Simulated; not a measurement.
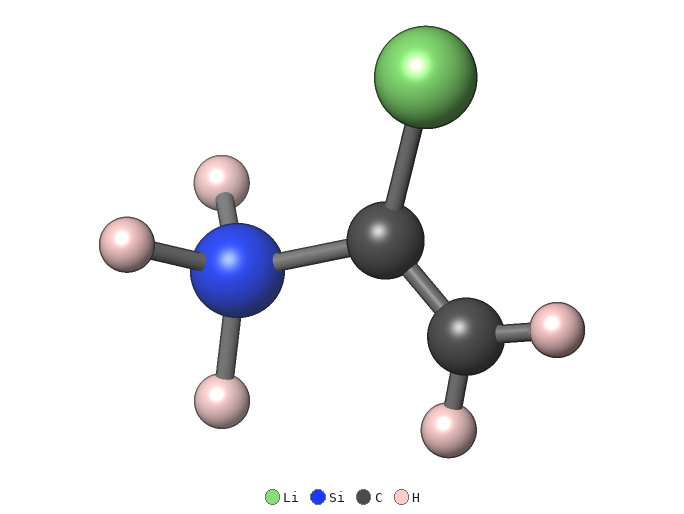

Ball-and-stick drawing of a structure.

Count the atoms of each element.

Answer. C2H5LiSi, 9 atoms: 2 carbon, 5 hydrogen, 1 lithium and 1 silicon.

How many sets of symmetry-equivalent atoms are there?

Answer. 8: 1 Li, 1 Si, 1 C, 1 C, 1 H, 1 H, 2 H, 1 H.

What is the point group of this geometry?

Answer. Cs.

How many bonds of each kind are drawn?

Answer. 3 Si–H, 2 C–H, 1 C–Li, 1 C–C, 1 C–Si. Sticks follow a distance rule.

The parts below concern this one geometry. Atoms keep their numbers from picture to picture. The geometry was computed by an optimisation with PBE0-D4/def2-TZVP. No frequency run is at hand to confirm it as a minimum.

### Electronic properties

No frequency run is at hand to confirm it as a minimum. Method: RKS PBE0-D4/def2-TZVPP.

What is the dispersion correction?

Answer. −14.3 kJ/mol.

Give the HOMO–LUMO gap at this level.

Answer. 4.15 eV.

What is the HOMO energy (Kohn–Sham orbital)?

Answer. −5.40 eV.

### Dipole moment

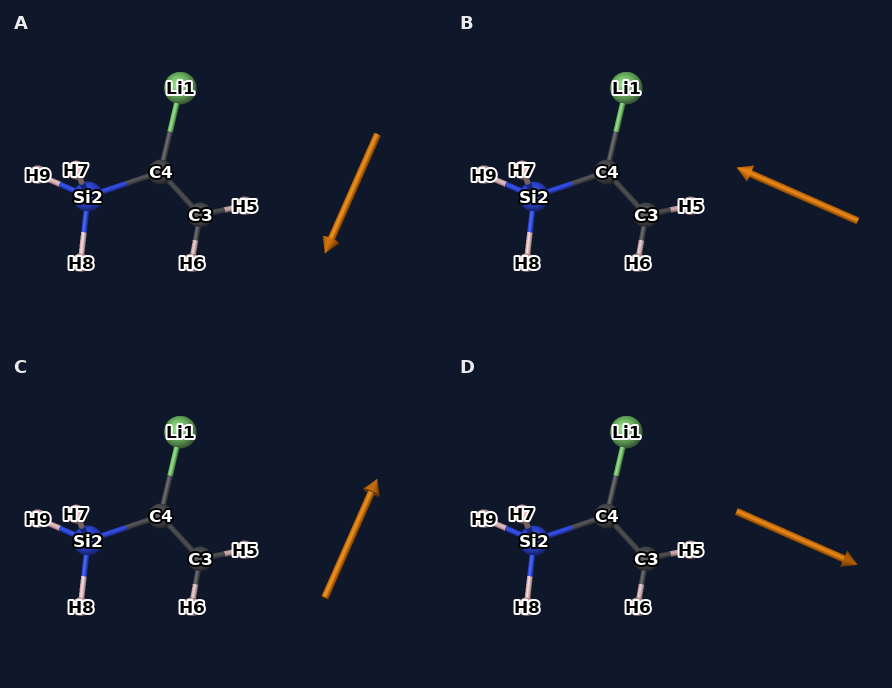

The same molecule four times, each with an arrow. No frequency run is at hand to confirm it as a minimum. Level of theory: RKS PBE0-D4/def2-TZVP.

Which arrow points along the dipole moment, from the negative to the positive end?

Answer. C. The dipole moment is 6.95 D; it points from the side of H8 to the side of Li1 (the outermost atoms at the two ends).

### Charges

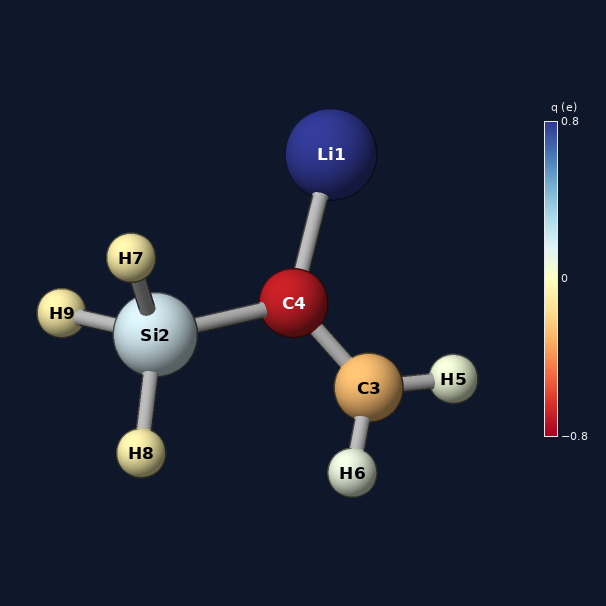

Atoms are coloured by their Mulliken charges. No frequency run is at hand to confirm it as a minimum. Properties computed with RKS PBE0-D4/def2-TZVP.

List the Mulliken charges.

```json
{"atom": "Li1", "value (e)": "0.78"}
{"atom": "Si2", "value (e)": "0.18"}
{"atom": "C3", "value (e)": "−0.26"}
{"atom": "C4", "value (e)": "−0.69"}
{"atom": "H5", "value (e)": "0.07"}
{"atom": "H6", "value (e)": "0.10"}
{"atom": "H7", "value (e)": "−0.06"}
{"atom": "H8", "value (e)": "−0.06"}
{"atom": "H9", "value (e)": "−0.06"}
```

Mulliken values depend strongly on the basis set and can even reverse the polarity of a bond.

Wall time of the runs with 9 atoms in the input: PBE0-D4/def2-TZVPP, 2.8 s; PBE0-D4/def2-TZVP, 29 s. They ran on 2 threads of Arm Neoverse V1. Launch command: `dft run in.yaml --threads 2 --pin off --events-out ev --progress --plain --max-ram 4352MiB`. The times give a sense of scale, and aren't a controlled comparison. The hosts were shared, so the times are rough. The program was a development build.
